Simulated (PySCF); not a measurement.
# C₇H₉O (charge +1): what the fields show

```json
{"atom": "C", "x (Å)": "2.6804", "y (Å)": "0.6341", "z (Å)": "-0.2991"}
{"atom": "O", "x (Å)": "1.7439", "y (Å)": "-0.4267", "z (Å)": "-0.1407"}
{"atom": "C", "x (Å)": "0.4698", "y (Å)": "-0.2171", "z (Å)": "-0.0312"}
{"atom": "C", "x (Å)": "-0.1602", "y (Å)": "1.0350", "z (Å)": "-0.0515"}
{"atom": "C", "x (Å)": "-1.5264", "y (Å)": "1.1296", "z (Å)": "0.0725"}
{"atom": "C", "x (Å)": "-2.3528", "y (Å)": "-0.0077", "z (Å)": "0.2246"}
{"atom": "C", "x (Å)": "-1.8000", "y (Å)": "-1.2421", "z (Å)": "0.2512"}
{"atom": "C", "x (Å)": "-0.3483", "y (Å)": "-1.4446", "z (Å)": "0.1271"}
{"atom": "H", "x (Å)": "3.6555", "y (Å)": "0.1547", "z (Å)": "-0.3615"}
{"atom": "H", "x (Å)": "2.4882", "y (Å)": "1.1926", "z (Å)": "-1.2169"}
{"atom": "H", "x (Å)": "2.6588", "y (Å)": "1.3075", "z (Å)": "0.5597"}
{"atom": "H", "x (Å)": "0.4241", "y (Å)": "1.9349", "z (Å)": "-0.1655"}
{"atom": "H", "x (Å)": "-1.9882", "y (Å)": "2.1065", "z (Å)": "0.0531"}
{"atom": "H", "x (Å)": "-3.4186", "y (Å)": "0.1273", "z (Å)": "0.3174"}
{"atom": "H", "x (Å)": "-2.4084", "y (Å)": "-2.1270", "z (Å)": "0.3655"}
{"atom": "H", "x (Å)": "-0.1421", "y (Å)": "-2.1298", "z (Å)": "-0.7082"}
{"atom": "H", "x (Å)": "0.0173", "y (Å)": "-2.0152", "z (Å)": "0.9935"}
```

Geometry: GFN2-xTB.

Method: wB97X-D/def2-SVPD, SCF density, gas phase (PySCF).

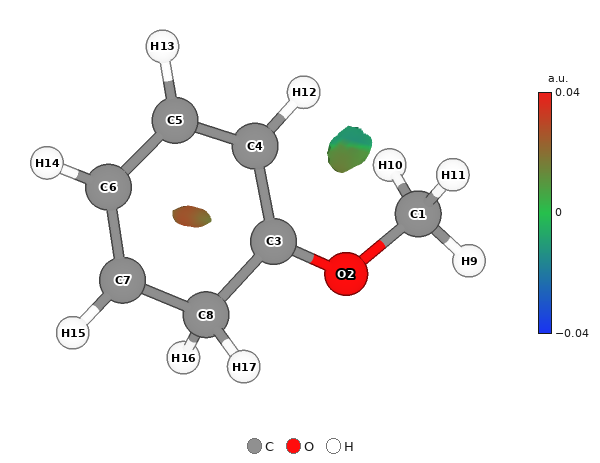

Figure 1. Non-covalent interaction (NCI) plot: the surface where the reduced density gradient is 0.5, for densities under 0.05 a.u., coloured by sign(λ₂)ρ; seen at a tilt.

Question: Identify the weak interactions.

Answer: Near H12, C1 and H10: mostly steric crowding (olive to red); inside the ring or cage of C3, C4, C5, C6, C7 and C8: steric crowding (red).

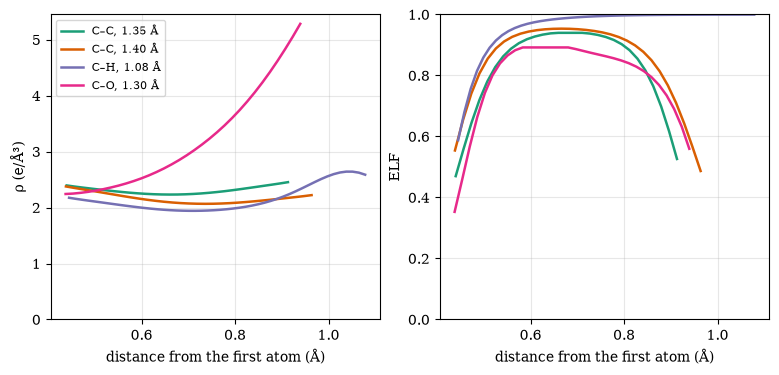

Figure 2. Total electron density and ELF along straight lines between neighbouring atoms. The curves leave out the atomic cores.

Question: What kind of bonding do the profiles show?

Answer: C–C (1.35 Å): ρ at the midpoint is about 2.2 e/Å³; the ELF peaks at about 0.95 between the atoms (a covalent bond).
C–C (1.40 Å): ρ at the midpoint is about 2.1 e/Å³; the ELF peaks at about 0.95 between the atoms (a covalent bond).
C–H (1.08 Å): ρ is about 2.1 e/Å³ halfway; the ELF climbs to about 1 towards the hydrogen, as it does in any bond to H; a covalent bond by its length.
C–O (1.30 Å): the density is about 2.7 e/Å³ at the midpoint; the ELF peaks at about 0.90 between the atoms, as expected for a short, strongly polar bond.

Time and hardware: the TDDFT wB97X-D/def2-SVPD run behind this (17 atoms in its input) took 49 s of wall time on one thread of AMD EPYC 9R14, with a peak memory of 1 GiB. The host was shared with other jobs.
